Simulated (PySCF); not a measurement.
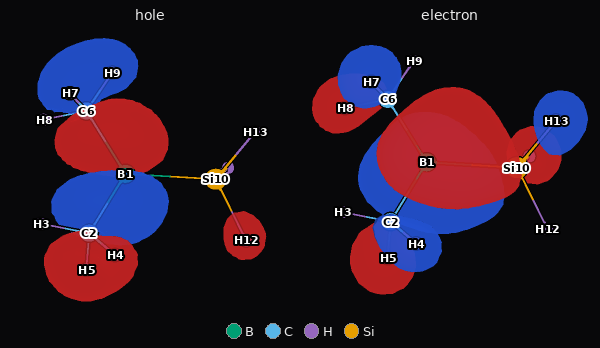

BMe2(SiH3) (C$_{2}$H$_{9}$BSi). Leading natural transition orbital pair of T₂ (TDA triplet states); the surfaces enclose about 85 % of each orbital's density.

Level of theory: CAM-B3LYP/6-31+G* (PySCF), at a geometry from GFN2-xTB. No frequency check shows the geometry to be a minimum.

Input script:

```python
import numpy as np
from pyscf import gto, scf, dft, tdscf
from pyscf.scf import atom_ks, atom_hf
from scipy.linalg import block_diag

def solve(mol, dm0=None, hcore=None):
    mf = (dft.UKS if mol.spin else dft.RKS)(mol, xc='camb3lyp')
    mf.grids.level = 3
    mf = mf.density_fit(auxbasis='def2-universal-jkfit')
    mf.conv_tol, mf.max_cycle = 1e-8, 80
    if hcore is not None:
        mf.get_hcore = lambda *args: hcore
    mf.kernel(dm0)
    if not mf.converged:
        mf = mf.newton().run(mf.mo_coeff, mf.mo_occ, max_cycle=30)
    assert mf.converged, 'SCF not converged'
    return mf

mol = gto.M(atom='''
B     -0.48216     0.00253     0.00514
C     -1.28263    -1.35649     0.00397
H     -2.35939    -1.25447     0.13272
H     -0.91795    -2.04596     0.76530
H     -1.11938    -1.86897    -0.94646
C     -1.31226     1.34314    -0.00219
H     -1.89678     1.42110     0.91642
H     -2.04635     1.34702    -0.80950
H     -0.72165     2.25269    -0.08818
Si     1.48617     0.00962     0.00017
H      2.05350     0.65467    -1.19652
H      2.11801    -1.31940     0.04975
H      2.06376     0.74613     1.13774
''', basis='6-31+g*', charge=0, spin=0, verbose=4)
mf = solve(mol)
td = mf.TDA()
td.nstates, td.singlet, td.conv_tol = 4, False, 1e-5
td.kernel()
td.analyze()
x, y = np.array([p[0] for p in td.xy]), np.array([p[1] + 0 * p[0] for p in td.xy])
f, mu = np.zeros(len(td.e)), np.zeros((len(td.e), 3))
nto = [td.get_nto(state=i + 1, verbose=4) for i in range(len(td.e))]
# spherically averaged free atoms, for the promolecule
atm = atom_ks.get_atm_nrks(mol, xc='camb3lyp')
pro = block_diag(*[(atm[a[0]][2] * atm[a[0]][3]) @ atm[a[0]][2].T for a in mol._atom])
np.savez('result.npz', e=td.e, f=f, ok=td.converged, w=[n[0] for n in nto], nto=[n[1] for n in nto], x=x, y=y, c=mf.mo_coeff, occ=mf.mo_occ, eps=mf.mo_energy, pro=pro, mu=mu)
```

Command:

```sh
OMP_NUM_THREADS=1 python input.py
```

The run took 4 min on 1 thread of Arm Neoverse V1, with other jobs on the host, peak memory 0.58 GiB.

> Give its energy and the atoms that hole and electron lie on.

5.35 eV (232 nm), spin-forbidden from the singlet ground state; the leading pair carries 100 %; hole on C2 (26 %), B1 (26 %) and C6 (25 %), electron on B1 (53 %), Si10 (14 %) and C2 and C6 (8 % each); their centroids lie 0.5 Å apart. In canonical orbitals it is mainly HOMO−1 → LUMO (82 %). The HOMO–LUMO gap is 8.93 eV.
